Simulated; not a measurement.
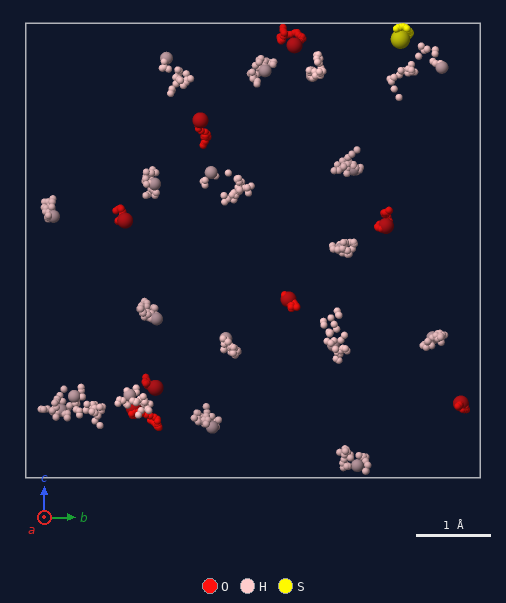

A Born-Oppenheimer molecular dynamics run of a periodic cell with 8 H2O + 1 SH2 at 1.233 g/cm³, 150 fs long. Dots mark each atom's position at evenly spaced times, in the colour of its element; spheres stand at the starting positions. Seen along the a axis in the simulation cell.

All numbers below come from DFT LDA, scalar-relativistic, plane waves, PAW. Run with plane-wave cutoff 420 eV; k-point mesh 1 × 1 × 1; Fermi-Dirac smearing 0.05 eV; low-accuracy preset; Langevin thermostat (NVT); set temperature 250 K; time step 0.5 fs; friction 0.02 per fs.

Question: Describe the motion.

Answer: Root-mean-square distances from the starting positions over the second half, with the common drift of all atoms taken out: H 0.38 Å, O 0.26 Å, S 0.16 Å. The heavy atoms stay within a fraction of a molecule's size of their starting places; so short a run doesn't tell a liquid from a solid. Over the second half the temperature averages 208 K (spread ±26 K). The potential energy in the second half lies on average 16.3 meV per atom above the first frame.

Limits of the set-up: the program's low-accuracy preset was used; the periodic images lie only 6.2 Å apart, so the values are limited by the cell's size.

The run took 3.8 min on 1 thread of AMD EPYC 7R43 64-Core Processor (Zen 3), on a shared host, peak memory 0.38 GiB.
